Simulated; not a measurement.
# Simulated STM of Nb(100)-c(2x2)-Cu surface alloy

What would an STM show on Nb(100)-c(2x2)-Cu surface alloy at several biases?

Method: plane-wave DFT, PBE, built-in PAW, in the first sound run; inputs show where later runs differ.

## (1) Set-up

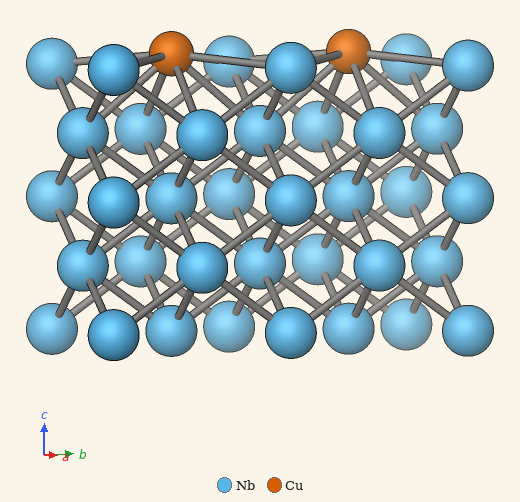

The cell as given, from the side, with the c axis up (niobium blue, copper orange). 1×2×1 cells are drawn. Some periodic images of atoms are drawn too.

The cell holds 10 atoms: 9 Nb and 1 Cu. Its edges and angles: a = 4.667 Å, b = 4.667 Å, c = 23.900 Å, α = 90.0°, β = 90.0°, γ = 90.0°. Vacuum lies along c.

## (2) Relaxation

The structure is relaxed first, because levels and dipoles at a surface follow the positions of the outer atoms.

The input, input.yaml:

```yaml
crystal:
  lattice:
    - [4.6669047558, 0.0, 0.0]
    - [0.0, 4.6669047558, 0.0]
    - [0.0, 0.0, 23.9]
  atoms:
    - { symbol: Nb, position: [0.0, 0.0, 0.3556485356] }
    - { symbol: Nb, position: [0.5, 0.5, 0.3556485356] }
    - { symbol: Nb, position: [0.0, 0.5, 0.4246861925] }
    - { symbol: Nb, position: [0.5, 0.0, 0.4246861925] }
    - { symbol: Nb, position: [0.0, 0.0, 0.4937238494] }
    - { symbol: Nb, position: [0.5, 0.5, 0.4937238494] }
    - { symbol: Nb, position: [0.0, 0.5, 0.5627615063] }
    - { symbol: Nb, position: [0.5, 0.0, 0.5627615063] }
    - { symbol: Nb, position: [0.0, 0.0, 0.6317991632] }
    - { symbol: Cu, position: [0.5, 0.5, 0.6443514644] }
kpoints:
  mp_grid: { grid: [6, 6, 1] }
hamiltonian:
  xc: pbe
scf:
  occupations: { method: fermi_dirac, width: 0.1 }
  convergence: { dr2_threshold: 1.0e-08 }
efield:
  axis: 3
  dipole_correction: true
  ramp_position: 0.97
  ramp_width: 0.06
relax:
  f_tol: 0.015
  max_steps: 90
  constraints: [{ sites: [0, 1, 2, 3] }]
output:
  write_potential: true
  write_density: true
  volumetric_format: npy
```

On the command line:

```
dft run input.yaml --threads 4 --pin off --max-ram 6144MiB --backend cpu --events-out ev --progress --plain --runs-dir out
```

Numbers of over 12 decimals in the logs are rounded to 6 here.

The program printed:

```text
Engine: dft, aarch64-unknown-linux-gnu
Pseudopotentials: kind: paw
Pseudopotential: Nb, paw, valence charge 13, recommended cutoff 420 eV (normal), Nb.paw
Pseudopotential: Cu, paw, valence charge 19, recommended cutoff 420 eV (normal), Cu.paw
Functional definition: PBE
  parameter kappa = 0.804
  parameter beta = 0.066725
  exchange = pbe_x(kappa = kappa, mu = beta*pi^2/3)
  correlation = pbe_c(beta = beta)
Crystal: 10 atoms, lattice volume = 520.542 Å³
Basis set: ecut = 420 eV, 10111 PW (Γ), exchange–correlation on 64×64×320 points (8 copies of the dense FFT grid, shifted against one another)
Bands: 82, of which v1, the nominal top of the filled ones, is band 68 counted from 1 (67 counted from 0)
Symmetry: 8 space group operations
Space group: P4mm (ITA 99), of the structure as read, at distance tolerance 8.0e-5 Å
k-points: 10 of 36
Non-local potential: Nb, projectors of the file, l = 0: 3, l = 1: 2, l = 2: 2, l = 3: 1
Non-local potential: Cu, projectors of the file, l = 0: 3, l = 1: 2, l = 2: 3, l = 3: 1
PAW form: soft (Blöchl's): semilocal exchange-correlation on the pseudo side does not see the compensation charge
PAW one-centre angular grid: Nb, 590 points (default); XC on 64 Gauss nodes
PAW one-centre angular grid: Cu, 590 points (default); XC on 64 Gauss nodes
Initial density: superposition of atomic densities (neutral atoms: chi_scale 0, normalization atom), corrected by the library's trained network
Initial wavefunctions: pseudopotential atomic-orbital guess
Functional: x = pbe(κ = 0.804, μ = 0.219515), c = pbe(β = 0.066725)
SCF iter   1: F=—  HF=-47589.016254 eV  |F-HF|=—  |Δ(HF+E_count)|=         —  Δρ=1.12e-2  dr2=1.76e1  ethr=1.77e-3  p=0.016 e·Å  D=5.69e-3 V/Å  ΔV_dip=-0.14 eV  dr2_dipole=7.26e0  V_vac-E_F(+/−)=4.01/4.15 eV  ⟨swp⟩=9.7  Hψ=3869  notcnv=0
efield: sawtooth ramp at fractional position 0.9700 (set: `efield.ramp_position`, or a place that a band, a saddle search or an elastic batch's reference lends), width 0.0600; the density the first Hamiltonian is built on has a dipole p = 0.016 e·Å; the dipole correction subtracts the counter field D = 5.69e-3 V/Å, which shifts the + side's vacuum level by -0.14 eV against the − side's; the planar-averaged density in the ramp window peaks in size at 2.8e-5 e/Å³
preconditioner: auto → LDOS  [metal: Δε(μ)=0.012 eV  Ē_g=3.124 eV  σ=0.100 eV  W_gap=0.03  n_scr=104 (ndim 8)  ℏωp=12.2 eV  f_vac=0.562  D(μ)=14.07/eV (n_scr^D=104)  β→1.0]
SCF iter   2: F=—  HF=-47588.781637 eV  |F-HF|=—  |Δ(HF+E_count)|=   2.35e-1  Δρ=5.15e-3  dr2=1.35e0  ethr=1.77e-3  p=-0.038 e·Å  D=-1.31e-2 V/Å  ΔV_dip=0.31 eV  dr2_dipole=3.53e-1  V_vac-E_F(+/−)=3.86/3.55 eV  ⟨swp⟩=3.0  Hψ=1078  notcnv=0
SCF iter   3: F=—  HF=-47588.745408 eV  |F-HF|=—  |Δ(HF+E_count)|=   3.62e-2  Δρ=1.25e-3  dr2=1.47e-1  ethr=9.95e-4  p=-0.012 e·Å  D=-4.11e-3 V/Å  ΔV_dip=0.10 eV  dr2_dipole=6.08e-2  V_vac-E_F(+/−)=3.83/3.73 eV  ⟨swp⟩=2.4  Hψ=996  notcnv=0
SCF iter   4: F=—  HF=-47588.745526 eV  |F-HF|=—  |Δ(HF+E_count)|=   1.18e-4  Δρ=7.32e-4  dr2=3.96e-3  ethr=1.08e-4  p=-0.013 e·Å  D=-4.56e-3 V/Å  ΔV_dip=0.11 eV  dr2_dipole=4.36e-4  V_vac-E_F(+/−)=3.82/3.71 eV  ⟨swp⟩=1.1  Hψ=859  notcnv=0
SCF iter   5: F=—  HF=-47588.745479 eV  |F-HF|=—  |Δ(HF+E_count)|=   4.66e-5  Δρ=6.43e-4  dr2=1.89e-3  ethr=2.91e-6  p=-0.011 e·Å  D=-3.80e-3 V/Å  ΔV_dip=0.09 eV  dr2_dipole=2.45e-4  V_vac-E_F(+/−)=3.80/3.71 eV  ⟨swp⟩=2.6  Hψ=1646  notcnv=0
SCF iter   6: F=—  HF=-47588.745332 eV  |F-HF|=—  |Δ(HF+E_count)|=   1.47e-4  Δρ=1.70e-4  dr2=2.64e-4  ethr=1.39e-6  p=-0.010 e·Å  D=-3.59e-3 V/Å  ΔV_dip=0.09 eV  dr2_dipole=6.49e-5  V_vac-E_F(+/−)=3.80/3.72 eV  ⟨swp⟩=2.0  Hψ=996  notcnv=0
SCF iter   7: F=—  HF=-47588.745337 eV  |F-HF|=—  |Δ(HF+E_count)|=   4.50e-6  Δρ=9.30e-5  dr2=4.12e-5  ethr=1.94e-7  p=-0.009 e·Å  D=-3.28e-3 V/Å  ΔV_dip=0.08 eV  dr2_dipole=4.48e-6  V_vac-E_F(+/−)=3.80/3.73 eV  ⟨swp⟩=2.0  Hψ=966  notcnv=0
SCF iter   8: F=—  HF=-47588.745589 eV  |F-HF|=—  |Δ(HF+E_count)|=   2.53e-4  Δρ=2.54e-5  dr2=2.88e-6  ethr=3.03e-8  p=-0.009 e·Å  D=-3.07e-3 V/Å  ΔV_dip=0.07 eV  dr2_dipole=1.96e-7  V_vac-E_F(+/−)=3.80/3.73 eV  ⟨swp⟩=2.1  Hψ=1100  notcnv=0
SCF iter   9: F=—  HF=-47588.745895 eV  |F-HF|=—  |Δ(HF+E_count)|=   3.05e-4  Δρ=2.63e-6  dr2=1.23e-7  ethr=2.11e-9  p=-0.009 e·Å  D=-2.99e-3 V/Å  ΔV_dip=0.07 eV  dr2_dipole=3.87e-8  V_vac-E_F(+/−)=3.80/3.73 eV  ⟨swp⟩=2.2  Hψ=1438  notcnv=0
SCF iter  10: F=—  HF=-47588.745895 eV  |F-HF|=—  |Δ(HF+E_count)|=   1.27e-7  Δρ=2.35e-6  dr2=4.13e-8  ethr=9.06e-11  p=-0.009 e·Å  D=-2.97e-3 V/Å  ΔV_dip=0.07 eV  dr2_dipole=7.19e-9  V_vac-E_F(+/−)=3.80/3.73 eV  ⟨swp⟩=2.6  Hψ=1307  notcnv=0
SCF iter  11: F=—  HF=-47588.745895 eV  |F-HF|=—  |Δ(HF+E_count)|=   1.79e-8  Δρ=1.54e-6  dr2=1.36e-8  ethr=3.04e-11  p=-0.009 e·Å  D=-2.96e-3 V/Å  ΔV_dip=0.07 eV  dr2_dipole=1.64e-9  V_vac-E_F(+/−)=3.80/3.73 eV  ⟨swp⟩=2.2  Hψ=1055  notcnv=0
SCF iter  12: F=-47588.745895 eV  HF=-47588.745895 eV  |F-HF|=8.22e-10  |Δ(HF+E_count)|=   1.84e-9  Δρ=6.29e-7  dr2=1.92e-9  ethr=7.35e-12  p=-0.009 e·Å  D=-2.96e-3 V/Å  ΔV_dip=0.07 eV  dr2_dipole=1.14e-10  V_vac-E_F(+/−)=3.80/3.73 eV  ⟨swp⟩=9.0  Hψ=4981  notcnv=0
SCF 1 converged in 12 iterations: F = -47588.745895 eV  dr2 = 1.92e-9
  greatest PAW one-centre occupation: 1.000 electrons in one spin orbital (limit 2), on the Cu atom at site 9 (counted from 0), in its partial waves of l = 0
relax step   1: F+E_penalty+E_count = -47588.74589477 eV  Δ(F+E_penalty+E_count) = +0.000e0 eV  max|allowed force component| = 1.486e0 eV/Å  Δτ_max = 0.0000 Å  (12 SCF iters, accepted)
Initial density: handed on by an earlier stage of this run
Initial wavefunctions: those handed on with the density
iter 1 solved again at ethr=1.75e-3 eV; its pass at ethr=3.10e-3 eV (dr2=2.38e0 eV) is discarded
SCF iter   1: F=—  HF=-47589.452419 eV  |F-HF|=—  |Δ(HF+E_count)|=         —  Δρ=1.67e-2  dr2=2.53e0  ethr=1.75e-3  p=-0.009 e·Å  D=-2.96e-3 V/Å  ΔV_dip=0.07 eV  dr2_dipole=1.41e-1  V_vac-E_F(+/−)=3.81/3.74 eV  ⟨swp⟩=1.1  Hψ=2909  notcnv=0
efield: sawtooth ramp at fractional position 0.9700 (set: `efield.ramp_position`, or a place that a band, a saddle search or an elastic batch's reference lends), width 0.0600; the density the first Hamiltonian is built on has a dipole p = -0.009 e·Å; the dipole correction subtracts the counter field D = -2.96e-3 V/Å, which shifts the + side's vacuum level by +0.07 eV against the − side's; the planar-averaged density in the ramp window peaks in size at 2.5e-6 e/Å³
[...]
SCF iter   9: F=—  HF=-47589.427807 eV  |F-HF|=—  |Δ(HF+E_count)|=   8.00e-7  Δρ=3.27e-6  dr2=1.24e-7  ethr=1.64e-9  p=-0.011 e·Å  D=-3.78e-3 V/Å  ΔV_dip=0.09 eV  dr2_dipole=2.25e-8  V_vac-E_F(+/−)=3.81/3.72 eV  ⟨swp⟩=2.0  Hψ=1098  notcnv=0
SCF iter  10: F=-47589.427807 eV  HF=-47589.427807 eV  |F-HF|=3.60e-8  |Δ(HF+E_count)|=   3.95e-8  Δρ=6.74e-7  dr2=5.50e-9  ethr=7.35e-12  p=-0.011 e·Å  D=-3.78e-3 V/Å  ΔV_dip=0.09 eV  dr2_dipole=4.08e-10  V_vac-E_F(+/−)=3.81/3.72 eV  ⟨swp⟩=8.2  Hψ=6357  notcnv=0
SCF 3 converged in 10 iterations: F = -47589.427807 eV  dr2 = 5.50e-9
relax step   3: F+E_penalty+E_count = -47589.42780665 eV  Δ(F+E_penalty+E_count) = -1.724e-1 eV  max|allowed force component| = 5.955e-1 eV/Å  Δτ_max = 0.1949 Å  (10 SCF iters, accepted)
[...]
relax step   4: F+E_penalty+E_count = -47589.50517072 eV  Δ(F+E_penalty+E_count) = -7.736e-2 eV  max|allowed force component| = 9.258e-2 eV/Å  Δτ_max = 0.1949 Å  (11 SCF iters, accepted)
[...]
relax step   5: F+E_penalty+E_count = -47589.51013044 eV  Δ(F+E_penalty+E_count) = -4.960e-3 eV  max|allowed force component| = 1.965e-2 eV/Å  Δτ_max = 0.0517 Å  (10 SCF iters, accepted)
SCF iter   1: F=—  HF=-47589.509959 eV  |F-HF|=—  |Δ(HF+E_count)|=         —  Δρ=3.95e-4  dr2=5.47e-3  ethr=3.26e-5  p=-0.008 e·Å  D=-2.89e-3 V/Å  ΔV_dip=0.07 eV  dr2_dipole=7.71e-4  V_vac-E_F(+/−)=3.78/3.71 eV  ⟨swp⟩=1.9  Hψ=1089  notcnv=0
efield: sawtooth ramp at fractional position 0.9700 (set: `efield.ramp_position`, or a place that a band, a saddle search or an elastic batch's reference lends), width 0.0600; the density the first Hamiltonian is built on has a dipole p = -0.008 e·Å; the dipole correction subtracts the counter field D = -2.89e-3 V/Å, which shifts the + side's vacuum level by +0.07 eV against the − side's; the planar-averaged density in the ramp window peaks in size at 2.5e-6 e/Å³
preconditioner: auto → LDOS  [metal: Δε(μ)=0.034 eV  Ē_g=3.281 eV  σ=0.100 eV  W_gap=0.09  n_scr=104 (ndim 8)  ℏωp=12.2 eV  f_vac=0.577  D(μ)=14.63/eV (n_scr^D=104)  β→1.0]
SCF iter   2: F=—  HF=-47589.509768 eV  |F-HF|=—  |Δ(HF+E_count)|=   1.91e-4  Δρ=1.17e-4  dr2=5.98e-4  ethr=4.02e-6  p=-0.008 e·Å  D=-2.85e-3 V/Å  ΔV_dip=0.07 eV  dr2_dipole=2.31e-4  V_vac-E_F(+/−)=3.78/3.71 eV  ⟨swp⟩=1.0  Hψ=950  notcnv=0
SCF iter   3: F=—  HF=-47589.509780 eV  |F-HF|=—  |Δ(HF+E_count)|=   1.12e-5  Δρ=6.23e-5  dr2=5.51e-5  ethr=4.40e-7  p=-0.008 e·Å  D=-2.89e-3 V/Å  ΔV_dip=0.07 eV  dr2_dipole=2.40e-6  V_vac-E_F(+/−)=3.78/3.71 eV  ⟨swp⟩=2.0  Hψ=948  notcnv=0
SCF iter   4: F=—  HF=-47589.509929 eV  |F-HF|=—  |Δ(HF+E_count)|=   1.49e-4  Δρ=3.49e-5  dr2=6.69e-6  ethr=4.05e-8  p=-0.008 e·Å  D=-2.87e-3 V/Å  ΔV_dip=0.07 eV  dr2_dipole=7.31e-7  V_vac-E_F(+/−)=3.78/3.71 eV  ⟨swp⟩=2.1  Hψ=1338  notcnv=0
SCF iter   5: F=—  HF=-47589.510242 eV  |F-HF|=—  |Δ(HF+E_count)|=   3.13e-4  Δρ=1.97e-5  dr2=1.32e-6  ethr=4.92e-9  p=-0.008 e·Å  D=-2.85e-3 V/Å  ΔV_dip=0.07 eV  dr2_dipole=3.05e-8  V_vac-E_F(+/−)=3.78/3.71 eV  ⟨swp⟩=2.3  Hψ=1481  notcnv=0
SCF iter   6: F=—  HF=-47589.510243 eV  |F-HF|=—  |Δ(HF+E_count)|=   2.45e-7  Δρ=2.08e-6  dr2=3.56e-8  ethr=9.69e-10  p=-0.008 e·Å  D=-2.85e-3 V/Å  ΔV_dip=0.07 eV  dr2_dipole=1.95e-10  V_vac-E_F(+/−)=3.78/3.71 eV  ⟨swp⟩=2.5  Hψ=1463  notcnv=0
SCF iter   7: F=-47589.510243 eV  HF=-47589.510243 eV  |F-HF|=2.65e-8  |Δ(HF+E_count)|=   1.32e-7  Δρ=9.68e-7  dr2=5.30e-9  ethr=7.35e-12  p=-0.008 e·Å  D=-2.85e-3 V/Å  ΔV_dip=0.07 eV  dr2_dipole=1.67e-10  V_vac-E_F(+/−)=3.78/3.71 eV  ⟨swp⟩=10.0  Hψ=5728  notcnv=0
SCF 6 converged in 7 iterations: F = -47589.510243 eV  dr2 = 5.30e-9
relax step   6: F+E_penalty+E_count = -47589.51024266 eV  Δ(F+E_penalty+E_count) = -1.122e-4 eV  max|allowed force component| = 6.775e-3 eV/Å  Δτ_max = 0.0047 Å  (7 SCF iters, accepted)
NSCF: frozen V_eff on 10 k-points
the band table was solved once a step of the walk had ended and its energy, with any forces and stress, was formed, with the checks that follow a solve (3722 applications of the Hamiltonian). They found nothing against the state; the energy, forces and stress were not computed again (output.eigenvalues in the input reference)
WARN: The output density's exchange-correlation potential varies sharply where the density is thin. Do not read a vacuum level from v_tot or v_xc, or from such a field of the output density. On a cell that repeats whose density bears no net charge and no dipole along the vacuum's axis use v_es (v_loc + v_h of the components); under efield.dipole_correction with no amplitude use v_es + v_field, which holds any externa [...]
SCF converged after 7 iterations
Free energy (F): -47589.510243 eV
Harris-Foulkes:  -47589.510243 eV  (|F-HF|=2.65e-8)
Internal energy: -47589.036496 eV  (E = F + TS)
E sigma→0 (E₀):  -47589.273369 eV
Entropy (-TS):   -0.473747 eV (-47.375 meV/atom)
Fermi energy:    3.596741 eV
Dipole field:    D = -0.002837 V/Å  (p = -0.008161 e·Å, saw-weighted, corrected)
Work function:   Φ+ = 3.7784 eV   Φ− = 3.7106 eV
Levels:          The Fermi level and band energies are counted from a zero that moves with the ramp; work functions are not
--- Per-component energies (eV) ---
  E_band       = -2901.920732
  E_kinetic    = 3838.144547
  E_local      = -145963.676731  (includes V_loc(G=0)·N_el)
  E_nonlocal   = 1472.331447
  E_hartree    = 70595.017838
  E_xc         = -1659.839837
  E_vxc        = -2019.046234  (∫ρ·V_xc dr)
  E_paw        = -29323.299806  (= ΣΔE_a)
  E_vpaw       = -1419.694328  (= ΣTr[D̂ρ^β])
  E_aug_tail   = 0.000338  (compensation charges beyond the density's cutoff)
  E_efield     = 0.000012  (sawtooth field / dipole correction)
  E_vefield    = -0.027212  (∫n·V_field dr)
  E_ewald      = 53452.285696
  E_smearing   = -0.473747  (= −TS)
  E_closure    = -0.000000  (closes the sum)
  Σ components = -47589.510243   (vs F -47589.510243, Δ=0.00e0)
--- Forces (eV/Å), atoms counted from 1 ---
  atom   1  Nb     0.00000000     0.00000000     1.07591792
  atom   2  Nb     0.00000000     0.00000000     0.91838762
  atom   3  Nb     0.00000000     0.00000000    -0.99849465
  atom   4  Nb    -0.00000000     0.00000000    -0.99849465
  atom   5  Nb     0.00000000     0.00000000    -0.00352746
  atom   6  Nb    -0.00000000     0.00000000     0.00677450
  atom   7  Nb     0.00000000     0.00000000    -0.00132823
  atom   8  Nb     0.00000000     0.00000000    -0.00132823
  atom   9  Nb     0.00000000     0.00000000     0.00047958
  atom  10  Cu     0.00000000     0.00000000     0.00163287
  max |Σ_I F_I| component: 1.93e-5 eV/Å
--- Band table (eV; the first three rows and the last of 10) ---
  k-point 0: bands = [... 64 lower, 3.6769, 3.7589, 3.7589, 3.8779, 3.8779, 4.1511, 4.1511, 4.1959, ... 10 higher]
  k-point 1: bands = [... 64 lower, 3.3352, 3.5215, 3.5726, 3.7396, 3.8278, 3.8720, 3.8917, 4.3581, ... 10 higher]
  k-point 2: bands = [... 64 lower, 2.8847, 3.0834, 3.2411, 3.2598, 3.3023, 3.5414, 3.7966, 3.9897, ... 10 higher]
  k-point 9: bands = [... 64 lower, 3.1519, 3.2503, 3.6635, 3.8152, 3.8152, 3.9297, 4.3597, 4.3597, ... 10 higher]
--- Relaxed structure (6 steps of the walk, 6 accepted, 0 SCFs on fresh bases) ---
  F+E_penalty+E_count = -47589.51024266 eV   max|allowed force component| = 6.775e-3 eV/Å
  atoms:
    - { symbol: Nb, position: [0.0, 0.0, 0.355649] }
    - { symbol: Nb, position: [0.5, 0.5, 0.355649] }
    - { symbol: Nb, position: [0.0, 0.5, 0.424686] }
    - { symbol: Nb, position: [0.5, 0.0, 0.424686] }
    - { symbol: Nb, position: [0, 0.0, 0.495089] }
    - { symbol: Nb, position: [0.5, 0.5, 0.490081] }
    - { symbol: Nb, position: [0, 0.5, 0.563927] }
    - { symbol: Nb, position: [0.5, 0.0, 0.563927] }
    - { symbol: Nb, position: [0, 0.0, 0.623275] }
    - { symbol: Cu, position: [0.5, 0.5, 0.617775] }
```

Wall time 1.9 min (4 threads of Arm Neoverse N1, shared host); peak memory 1.2 GiB.

Step by step:

```
step  energy less that of the first step (eV)  largest force component (eV/Å)
   1                                   0.0000                          1.4864
   2                                  -0.5095                          1.1062
   3                                  -0.6819                          0.5955
   4                                  -0.7593                          0.0926
   5                                  -0.7642                          0.0197
   6                                  -0.7643                          0.0068
```

Forces are held to the 8 operations that the run works with; a distortion that breaks them can't arise in this run.

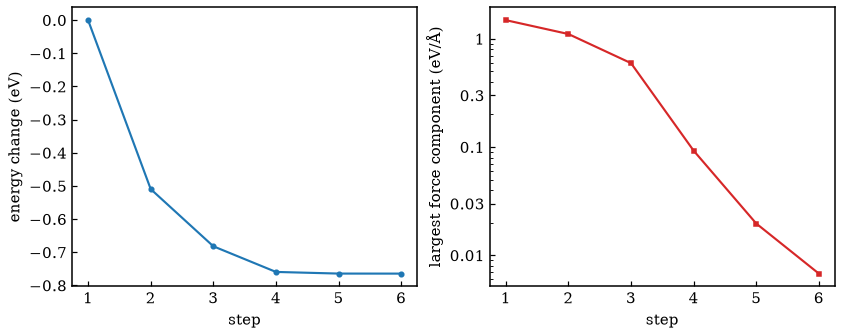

Energy and largest force along the relaxation.

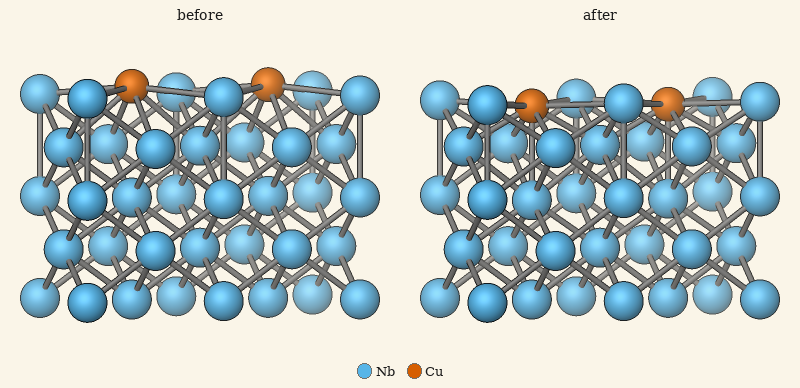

The structure before and after the relaxation, drawn at the same scale.

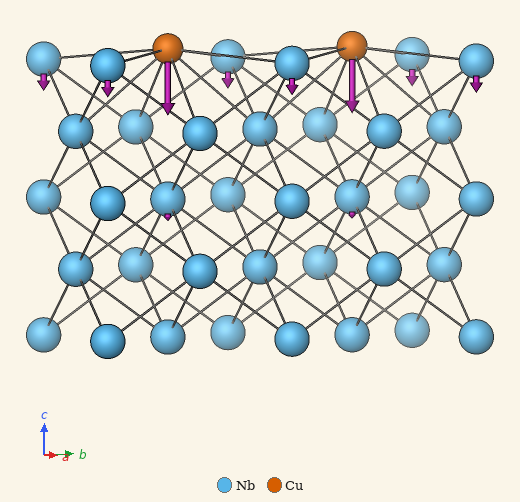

Displacements in the relaxation, exaggerated; the longest in the cell stands for 0.64 Å. 1×2×1 cells are drawn. Some periodic images of atoms are drawn too.

The atoms that moved most (Å):

```
atom     dx     dy      dz  length
Cu10  0.000  0.000  -0.635   0.635
 Nb9  0.000  0.000  -0.204   0.204
 Nb6  0.000  0.000  -0.087   0.087
 Nb5  0.000  0.000   0.033   0.033
 Nb8  0.000  0.000   0.028   0.028
 Nb7  0.000  0.000   0.028   0.028
```

This step gave:

```
energy at zero smearing        : -47589.2734 eV
work function, upper face      : 3.778 eV
work function, lower face      : 3.711 eV
dipole along the normal        : -0.008161 e·Å
step between the vacuum levels : 0.06781 eV
```

The relaxation took 6 steps and lowered the energy by 0.76 eV; the largest force on the free atoms ends at 0.0068 eV/Å.

The work function of the upper face is 3.78 eV.

(Part 1 of 3 ends here.)

[Logs are printed without paths, hosts, clocks, repeated set-up lines and the standing remarks that a program may print on its own settings, such as how far it seeks lower states.]

[Hosts, paths, dates, database ids (printed as entryN), source tags and the programs' standing remarks are cut or masked in the printed files.]
